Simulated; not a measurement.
**Mo2S4 sheet: levels of theory**

The task, for Mo2S4 sheet: compare levels of theory.

Method: DFT LDA, spin-orbit coupling, plane waves, PAW, and further levels as typed in the inputs.

### Step 1. Starting point

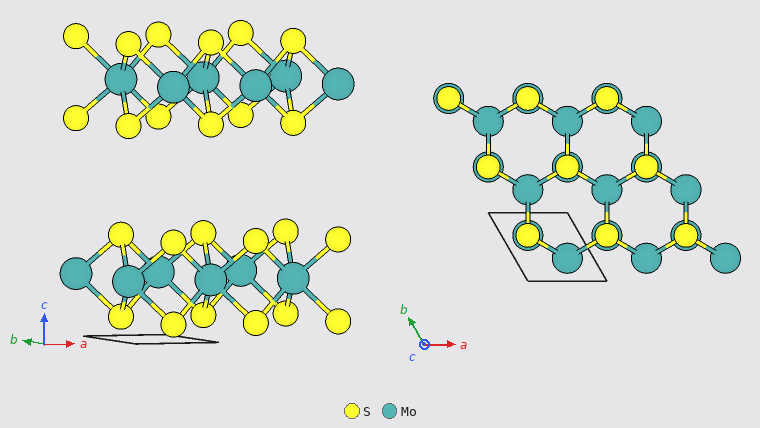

The starting structure, seen from the side (left, normal up) and from above (right) (sulfur yellow, molybdenum teal). 3×3×1 cells are drawn.

Coordinates:

```cif
data_structure
_symmetry_space_group_name_H-M 'P-3m1'
_symmetry_Int_Tables_number 164
_cell_length_a 3.1600
_cell_length_b 3.1600
_cell_length_c 28.6300
_cell_angle_alpha 90.000
_cell_angle_beta 90.000
_cell_angle_gamma 120.000
_cell_volume 247.59
loop_
_atom_site_label
_atom_site_type_symbol
_atom_site_symmetry_multiplicity
_atom_site_Wyckoff_symbol
_atom_site_fract_x
_atom_site_fract_y
_atom_site_fract_z
_atom_site_occupancy
S1 S 2 d 0.66667 0.33333 0.31436 1
Mo1 Mo 2 d 0.33333 0.66667 0.36902 1
S2 S 2 d 0.66667 0.33333 0.42368 1
```

### Step 2. Single point: Mo2S4 sheet

The input, input.yaml:

```yaml
crystal:
  lattice:
    - [3.16, 0.0, 0.0]
    - [-1.58, 2.736640276, 0.0]
    - [0.0, 0.0, 28.63]
  atoms:
    - { symbol: S, position: [0.6666666667, 0.3333333333, 0.3143555711] }
    - { symbol: Mo, position: [0.3333333333, 0.6666666667, 0.3690185121] }
    - { symbol: S, position: [0.6666666667, 0.3333333333, 0.423681453] }
    - { symbol: S, position: [0.3333333333, 0.6666666667, 0.576318547] }
    - { symbol: Mo, position: [0.6666666667, 0.3333333333, 0.6309814879] }
    - { symbol: S, position: [0.3333333333, 0.6666666667, 0.6856444289] }
  periodic: [true, true, false]
scf:
  occupations: { method: gaussian, width: 0.01 }
  n_extra_bands: 8
output:
  eigenvalues: true
  eigenstates:
    kpoints:
      - [0.333333, 0.333333, 0.0]
      - [0.0, 0.0, 0.0]
      - [0.133333, 0.133333, 0.0]
      - [0.15, 0.15, 0.0]
      - [0.166667, 0.166667, 0.0]
      - [0.183333, 0.183333, 0.0]
      - [0.2, 0.2, 0.0]
    top_band: c5
    e_range: [-2.5, 2.5]
  write_density: true
  write_potential: true
  elf: true
  volumetric_format: npy
kpoints:
  mp_grid: { grid: [12, 12, 1] }
hamiltonian:
  xc: lda
  pseudopotentials: { kind: paw_fr }
magnetization:
  noncollinear: true
  spin_orbit: true
```

Command:

```console
> dft run input.yaml --threads 4 --pin off --max-ram 14336MiB --backend cpu --events-out ev --progress --plain --runs-dir out
```

The program printed:

```text
Warning: crystal.periodic: the lattice vector that does not repeat stood 0.000° off the slab's normal, 28.630 Å along it as the deck builds it. The run solves the slab on a vector along the normal, 45.060 Å long, with every atom where it was (on the deck's vector they left 18.00 Å outside them, and the widest stretch free of ions among them is 4.37 Å). A fractional position that the run reports is one of the run's cell, which starts as this one, and not of the deck's: it goes into a deck with that cell's vectors. The slab on that cell runs as it stands in a deck that lists each atom with its symbol and moment, types crystal.periodic and leaves out crystal.checkpoint, crystal.saddle_side, crystal.structure_sha256, crystal.space_group, crystal.setting, crystal.reduce_to_primitive, crystal.supercell, crystal.defects and each atom's wyckoff. Where those keys changed the vectors of the plane, lay the indices of each lattice_plane and lattice_line anew on these rows. Along the normal they count this vector already. An outside_sphere can name other atoms there (type this run's as sites). In the order of the run's atom list the slab is: crystal.lattice: [[3.16, 0.0, 0.0], [-1.58, 2.736640276, 0.0], [0.0, -0.0, 45.059999997628]]; position: [0.6666666667000001, 0.33333333330000003, 0.19973368843912048]; position: [0.3333333333, 0.6666666667, 0.2344651576116101]; position: [0.6666666667000001, 0.33333333330000003, 0.26919662672056227]; position: [0.3333333333, 0.6666666667, 0.3661784287944646]; position: [0.6666666667000001, 0.33333333330000003, 0.40090989790341675]; position: [0.3333333333, 0.6666666667, 0.4356413670759064];
Warning: RAYON_NUM_THREADS=4 ignored (pool sized by the plan → 4); use --threads N
crystal.periodic: the lattice vector that does not repeat stood 0.000° off the slab's normal, 28.630 Å along it as the deck builds it. The run solves the slab on a vector along the normal, 45.060 Å long, with every atom where it was (on the deck's vector they left 18.00 Å outside them, and the widest stretch free of ions among them is 4.37 Å). A fractional position that the run reports is one of the run's cell, which starts as this one, and not of the deck's: it goes into a deck with that cell's vectors. The slab on that cell runs as it stands in a deck that lists each atom with its symbol and moment, types crystal.periodic and leaves out crystal.checkpoint, crystal.saddle_side, crystal.structure_sha256, crystal.space_group, crystal.setting, crystal.reduce_to_primitive, crystal.supercell, crystal.defects and each atom's wyckoff. Where those keys changed the vectors of the plane, lay the indices of each lattice_plane and lattice_line anew on these rows. Along the normal they count this vector already. An outside_sphere can name other atoms there (type this run's as sites). In the order of the run's atom list the slab is: crystal.lattice: [[3.16, 0.0, 0.0], [-1.58, 2.736640276, 0.0], [0.0, -0.0, 45.059999997628]]; position: [0.6666666667000001, 0.33333333330000003, 0.19973368843912048]; position: [0.3333333333, 0.6666666667, 0.2344651576116101]; position: [0.6666666667000001, 0.33333333330000003, 0.26919662672056227]; position: [0.3333333333, 0.6666666667, 0.3661784287944646]; position: [0.6666666667000001, 0.33333333330000003, 0.40090989790341675]; position: [0.3333333333, 0.6666666667, 0.4356413670759064];
scf.n_extra_bands = 8 over 52 filled bands (N_el = 52.0): the run solves 60 bands
Engine: dft, aarch64-unknown-linux-gnu
Pseudopotentials: kind: paw_fr
Pseudopotential: S, paw_fr, valence charge 6, recommended cutoff 420 eV (normal), S.paw#standard-fr
Pseudopotential: Mo, paw_fr, valence charge 14, recommended cutoff 420 eV (normal), Mo.paw#standard-fr
Functional definition: SPW92
  exchange = slater_x
  correlation = pw_c
non-collinear run that drives no moment, with spin-orbit: no starting moment large enough to seed its density (crystal.atoms[].spin), no starting occupations that ask for one, no magnetisation constraint and no magnetic field, so the semilocal B_xc is pinned to zero
Crystal: 6 atoms, lattice volume = 389.669 Å³
Basis set: ecut = 420 eV, 7519 PW (Γ)
Bands: 60, of which v1, the nominal top of the filled ones, is band 52 counted from 1 (51 counted from 0)
Symmetry: 12 space group operations + 12 with time reversal
Magnetic group: BNS 164.86 (UNI 1316), of the structure as read, at distance tolerance 7.3e-5 Å
k-points: 19 of 144
Projection manifold: j_resolved (fully-relativistic pseudo-atomic orbitals)
Non-local potential: S, projectors of the file, l = 0: 2, l = 1: 4, l = 2: 4
Non-local potential: Mo, projectors of the file, l = 0: 3, l = 1: 4, l = 2: 4, l = 3: 2
PAW form: soft (Blöchl's): semilocal exchange-correlation on the pseudo side does not see the compensation charge
PAW frozen core: S, regenerated for the run's functional, and the local potential with it (the file was generated under x = pbe(κ = 0.804, μ = 0.2195149727645171), c = pbe(β = 0.06672455060314922))
PAW frozen core: Mo, regenerated for the run's functional, and the local potential with it (the file was generated under x = pbe(κ = 0.804, μ = 0.2195149727645171), c = pbe(β = 0.06672455060314922))
PAW one-centre angular grid: S, 110 points (default); XC on 64 Gauss nodes
PAW one-centre angular grid: Mo, 590 points (default); XC on 64 Gauss nodes
Initial density: superposition of atomic densities (neutral atoms: chi_scale 0, normalization atom)
Initial wavefunctions: pseudopotential atomic-orbital guess
Functional: x = slater, c = lda
SCF iter   1: F=—  HF=-13174.784931 eV  |F-HF|=—  |Δ(HF+E_count)|=         —  Δρ=4.59e-2  dr2=1.22e1  dr2_m=0.00e0 (ungated)  ethr=3.10e-3  |M|=0.00e0 ∫|m|=0.00e0 μB  |m|>n=0.0e0 m-floor=0.0e0 τ_xc=0.0e0  β_m=0.30  ⟨swp⟩=11.4  Hψ=4206  notcnv=0
preconditioner: auto → Resta (q_TF=auto, 1.950 Å⁻¹)  ε∞=2.8  [insulator: Δε(μ)=1.667 eV  Ē_g=8.375 eV  σ=0.010 eV  W_gap=1.00  n_scr=26 (ndim 8)  ℏωp=11.3 eV  f_vac=0.681  D(μ)=0.00/eV (n_scr^D=0)  ε∞_Penn≈2.8  vacuum switching on, ρ_ref=5.1e-3 e/Å³]
spin=Noncollinear: Resta preconditioning applied to the charge; magnetization (m_x, m_y, m_z) channels mix plain (no charge-response kernel on spin).
SCF iter   2: F=—  HF=-13172.285183 eV  |F-HF|=—  |Δ(HF+E_count)|=    2.50e0  Δρ=1.67e-2  dr2=1.60e0  dr2_m=0.00e0 (ungated)  ethr=3.10e-3  |M|=0.00e0 ∫|m|=0.00e0 μB  |m|>n=0.0e0 m-floor=0.0e0 τ_xc=0.0e0  β_m=0.32  ⟨swp⟩=4.3  Hψ=1500  notcnv=0  defer=54
SCF iter   3: F=—  HF=-13171.954422 eV  |F-HF|=—  |Δ(HF+E_count)|=   3.31e-1  Δρ=1.17e-2  dr2=5.47e-1  dr2_m=0.00e0 (ungated)  ethr=3.08e-3  |M|=0.00e0 ∫|m|=0.00e0 μB  |m|>n=0.0e0 m-floor=0.0e0 τ_xc=0.0e0  β_m=0.56  ⟨swp⟩=2.1  Hψ=877  notcnv=0  defer=54
SCF iter   4: F=—  HF=-13171.817470 eV  |F-HF|=—  |Δ(HF+E_count)|=   1.37e-1  Δρ=4.58e-3  dr2=8.55e-2  dr2_m=0.00e0 (ungated)  ethr=1.05e-3  |M|=0.00e0 ∫|m|=0.00e0 μB  |m|>n=0.0e0 m-floor=0.0e0 τ_xc=0.0e0  β_m=0.71  ⟨swp⟩=3.2  Hψ=1090  notcnv=0  defer=58
SCF iter   5: F=—  HF=-13171.797491 eV  |F-HF|=—  |Δ(HF+E_count)|=   2.00e-2  Δρ=1.13e-3  dr2=1.30e-2  dr2_m=0.00e0 (ungated)  ethr=1.64e-4  |M|=0.00e0 ∫|m|=0.00e0 μB  |m|>n=0.0e0 m-floor=0.0e0 τ_xc=0.0e0  β_m=0.56  ⟨swp⟩=3.8  Hψ=1307  notcnv=0  defer=60
SCF iter   6: F=—  HF=-13171.795751 eV  |F-HF|=—  |Δ(HF+E_count)|=   1.74e-3  Δρ=3.02e-4  dr2=1.09e-3  dr2_m=0.00e0 (ungated)  ethr=2.50e-5  |M|=0.00e0 ∫|m|=0.00e0 μB  |m|>n=0.0e0 m-floor=0.0e0 τ_xc=0.0e0  β_m=0.64  ⟨swp⟩=3.8  Hψ=1202  notcnv=0  defer=60
SCF iter   7: F=—  HF=-13171.795640 eV  |F-HF|=—  |Δ(HF+E_count)|=   1.11e-4  Δρ=7.96e-5  dr2=5.56e-5  dr2_m=0.00e0 (ungated)  ethr=2.09e-6  |M|=0.00e0 ∫|m|=0.00e0 μB  |m|>n=0.0e0 m-floor=0.0e0 τ_xc=0.0e0  β_m=0.70  ⟨swp⟩=3.6  Hψ=1339  notcnv=0  defer=60
SCF iter   8: F=—  HF=-13171.795556 eV  |F-HF|=—  |Δ(HF+E_count)|=   8.39e-5  Δρ=2.63e-5  dr2=3.86e-6  dr2_m=0.00e0 (ungated)  ethr=1.07e-7  |M|=0.00e0 ∫|m|=0.00e0 μB  |m|>n=0.0e0 m-floor=0.0e0 τ_xc=0.0e0  β_m=0.85  ⟨swp⟩=3.1  Hψ=1218  notcnv=0  defer=60
SCF iter   9: F=—  HF=-13171.795557 eV  |F-HF|=—  |Δ(HF+E_count)|=   9.16e-7  Δρ=9.13e-6  dr2=8.05e-7  dr2_m=0.00e0 (ungated)  ethr=7.42e-9  |M|=0.00e0 ∫|m|=0.00e0 μB  |m|>n=0.0e0 m-floor=0.0e0 τ_xc=0.0e0  β_m=0.79  ⟨swp⟩=3.5  Hψ=1375  notcnv=0  defer=60
SCF iter  10: F=—  HF=-13171.795557 eV  |F-HF|=—  |Δ(HF+E_count)|=   4.60e-8  Δρ=3.74e-6  dr2=1.71e-7  dr2_m=0.00e0 (ungated)  ethr=1.55e-9  |M|=0.00e0 ∫|m|=0.00e0 μB  |m|>n=0.0e0 m-floor=0.0e0 τ_xc=0.0e0  β_m=0.80  ⟨swp⟩=3.6  Hψ=1347  notcnv=0  defer=60
SCF iter  11: F=-13171.795557 eV  HF=-13171.795557 eV  |F-HF|=1.33e-9  |Δ(HF+E_count)|=   1.03e-8  Δρ=8.39e-7  dr2=4.40e-9  dr2_m=0.00e0 (ungated)  ethr=1.92e-10  |M|=0.00e0 ∫|m|=0.00e0 μB  |m|>n=0.0e0 m-floor=0.0e0 τ_xc=0.0e0  ⟨swp⟩=13.2  Hψ=2012  notcnv=0
SCF 1 converged in 11 iterations: F = -13171.795557 eV  dr2 = 4.40e-9
NSCF: frozen V_eff on 7 k-points
WARN: The output density's exchange-correlation potential varies sharply where the density is thin. Do not read a vacuum level from v_tot or v_xc, or from such a field of the output density. On a cell that repeats whose density bears no net charge and no dipole along the vacuum's axis use v_es (v_loc + v_h of the components); under efield.dipole_correction with no amplitude use v_es + v_field, which holds any external_charges[].barrier, or the levels of the report's work_function block, which leave it out; under a non-zero efield.amplitude the vacuum is tilted and has no level; on a cell that repeats and bears such a dipole with no correction it is tilted too, and efield.dipole_correction with no amplitude gives each side of its ramp a level where efield: is served; in a cell that repeats whose density bears a net charge (total_charge, or a fill off its count) it is curved and has none; of a slab under crystal.periodic whose density bears no net charge use v_es, which has a level on each side, short of where the two are joined; of another it falls or rises all the way out and has none; of a slab beside external_charges read slab_vacuum_level instead, which it has where they leave it neutral. The grid or the basis barely resolves most such structure, and the values can differ between equally converged runs; as a rule a tighter scf.convergence.dr2_threshold does not remove it. Where the density itself ripples (under the LDA too) a higher basis.ecutwfc lessens it. The files hold the spikes' plane waves up to the density's cutoff. Files: v_tot_of_output_density and the like, and their columns of v_z.tsv (output.write_potential); v_xc_of_output_density and the like, and their columns of v_comp_z.tsv (output.write_potential_components). Measured: with its Gaussian average of σ = 0.25 Å subtracted twice, the exchange-correlation potential is over 0.1 eV at 24 of the grid points where the equally averaged density (valence and model cores) is under 1e-3 e/Å³, and 0.166 eV at the most among them, at an averaged density of 9.0e-5 e/Å³. The input density's (outcome.potential() and, of a run that writes arrays, v_tot and v_xc) is over 0.1 eV, so measured, at 24 points of its own thin density, 0.165 eV at the most. See output.write_potential in the manual, Limitations
SCF converged after 11 iterations
Magnetization: |M| = 0.0000 μB,  M = (+0.0000, +0.0000, +0.0000) μB
Absolute magnetization: 0.0000 μB (∫|m|)
  site 0: m = (+0.0000, +0.0000, +0.0000) μB, |m| = 0.0000 μB  (R = 0.99 Å)
  site 1: m = (+0.0000, +0.0000, +0.0000) μB, |m| = 0.0000 μB  (R = 0.99 Å)
  site 2: m = (+0.0000, +0.0000, +0.0000) μB, |m| = 0.0000 μB  (R = 0.99 Å)
  site 3: m = (+0.0000, +0.0000, +0.0000) μB, |m| = 0.0000 μB  (R = 0.99 Å)
  site 4: m = (+0.0000, +0.0000, +0.0000) μB, |m| = 0.0000 μB  (R = 0.99 Å)
  site 5: m = (+0.0000, +0.0000, +0.0000) μB, |m| = 0.0000 μB  (R = 0.99 Å)
Free energy (F): -13171.795557 eV
Harris-Foulkes:  -13171.795557 eV  (|F-HF|=1.33e-9)
Internal energy: -13171.795557 eV  (E = F + TS)
E sigma→0 (E₀):  -13171.795557 eV
Fermi energy:    -5.263194 eV
--- Per-component energies (eV) ---
  E_band       = -1162.019001
  E_kinetic    = 1313.018593
  E_local      = -195979.725484  (includes V_loc(G=0)·N_el)
  E_nonlocal   = 411.509585
  E_hartree    = 97109.261246
  E_xc         = -750.894899
  E_vxc        = -809.612642  (∫ρ·V_xc dr)
  E_paw        = -8455.191154  (= ΣΔE_a)
  E_vpaw       = -315.709731  (= ΣTr[D̂ρ^β])
  E_aug_tail   = 0.000052  (compensation charges beyond the density's cutoff)
  E_ewald      = 93178.663484
  E_core_change = 1.563020  (= ΣΔE_core)
  E_smearing   = -0.000000  (= −TS)
  E_closure    = -0.000000  (closes the sum)
  Σ components = -13171.795557   (vs F -13171.795557, Δ=0.00e0)
--- Band table (eV; the first three rows and the last of 19) ---
  k-point 0: bands = ["-66.8316", "-66.8316", "-66.8316", "-66.8316", "-42.6486", "-42.6486", "-42.6486", "-42.6486", "-40.1872", "-40.1872", "-40.1872", "-40.1872", "-40.0120", "-40.0120", "-40.0120", "-40.0120", "-20.2616", "-20.2616", "-20.2530", "-20.2530", "-18.9364", "-18.9364", "-18.9202", "-18.9202", "-11.8705", "-11.8705", "-11.7929", "-11.7929", "-8.7821", "-8.7821", "-8.7819", "-8.7819", "-8.7152", "-8.7152", "-8.7143", "-8.7143", "-8.1374", "-8.1374", "-7.8547", "-7.8547", "-7.6633", "-7.6633", "-7.6620", "-7.6620", "-7.5759", "-7.5759", "-7.5750", "-7.5750", "-6.3175", "-6.3175", "-6.1130", "-6.1130", "-3.3816", "-3.3816", "-3.3809", "-3.3809", "-3.2997", "-3.2997", "-3.2989", "-3.2989"]
  k-point 1: bands = ["-66.8288", "-66.8288", "-66.8288", "-66.8288", "-42.6559", "-42.6559", "-42.6559", "-42.6559", "-40.1905", "-40.1905", "-40.1905", "-40.1905", "-40.0302", "-40.0302", "-40.0302", "-40.0302", "-20.1551", "-20.1551", "-20.1465", "-20.1465", "-18.8920", "-18.8920", "-18.8765", "-18.8765", "-11.7491", "-11.7491", "-11.6719", "-11.6719", "-8.9857", "-8.9857", "-8.9853", "-8.9853", "-8.6389", "-8.6389", "-8.6354", "-8.6354", "-8.5326", "-8.5326", "-8.3882", "-8.3882", "-7.7879", "-7.7879", "-7.7875", "-7.7875", "-7.3696", "-7.3696", "-7.2484", "-7.2484", "-6.3457", "-6.3457", "-6.1729", "-6.1729", "-3.5053", "-3.5053", "-3.4896", "-3.4896", "-3.4043", "-3.4043", "-3.3537", "-3.3537"]
  k-point 2: bands = ["-66.8212", "-66.8212", "-66.8212", "-66.8212", "-42.6763", "-42.6763", "-42.6763", "-42.6763", "-40.2033", "-40.2033", "-40.2033", "-40.2033", "-40.0750", "-40.0750", "-40.0750", "-40.0750", "-19.8518", "-19.8518", "-19.8435", "-19.8435", "-18.7660", "-18.7660", "-18.7521", "-18.7521", "-11.4434", "-11.4434", "-11.3697", "-11.3697", "-9.5194", "-9.5194", "-9.5157", "-9.5157", "-9.1566", "-9.1566", "-9.0677", "-9.0677", "-8.3276", "-8.3276", "-8.3269", "-8.3269", "-8.1791", "-8.1791", "-8.1781", "-8.1781", "-7.2907", "-7.2907", "-7.1562", "-7.1562", "-6.5244", "-6.5244", "-6.4340", "-6.4340", "-3.9449", "-3.9449", "-3.8068", "-3.8068", "-3.5860", "-3.5860", "-3.5251", "-3.5251"]
  k-point 18: bands = ["-66.7845", "-66.7845", "-66.7845", "-66.7845", "-42.7912", "-42.7912", "-42.7664", "-42.7664", "-40.3420", "-40.3420", "-40.2907", "-40.2907", "-40.2323", "-40.2323", "-40.2159", "-40.2159", "-18.0456", "-18.0456", "-17.9791", "-17.9791", "-17.9753", "-17.9753", "-17.9712", "-17.9712", "-11.6466", "-11.6466", "-11.6373", "-11.6373", "-10.8257", "-10.8257", "-10.7893", "-10.7893", "-10.3121", "-10.3121", "-10.2502", "-10.2502", "-9.6763", "-9.6763", "-9.6577", "-9.6577", "-9.0868", "-9.0868", "-9.0355", "-9.0355", "-8.3133", "-8.3133", "-8.2894", "-8.2894", "-6.2484", "-6.2484", "-6.1002", "-6.1002", "-4.4262", "-4.4262", "-4.4234", "-4.4234", "-3.2108", "-3.2108", "-3.1120", "-3.1120"]
```

Run time: 90 s. Hardware: 4 threads of Arm Neoverse V1, shared host; peak memory 2 GiB.

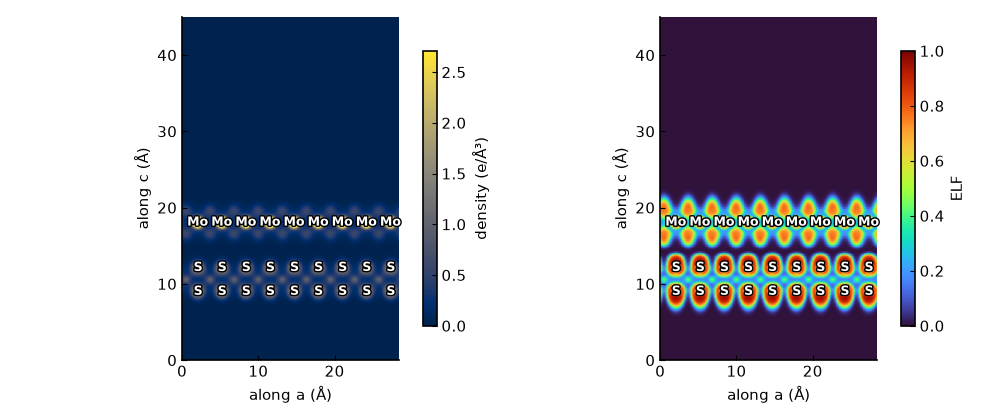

Density (left) and ELF (right) in a lattice plane of the grid's cell (edges 3.16 and 45.06 Å, at 0.333 of the third edge), which holds S and Mo. Only atoms in the plane are labelled; the density scale stops at 2.71 e/Å³. Both are smooth fields of the valence electrons: close to the nuclei they are not physical.

Outside the cores ELF peaks at 0.96 beside S, off the lines to its neighbours, 0.9 Å from S; 0.86 on the S–Mo line, 0.8 Å from S; 0.86 in the shell around S, 0.8 Å from S.

(Continued in part 2 of 2.)
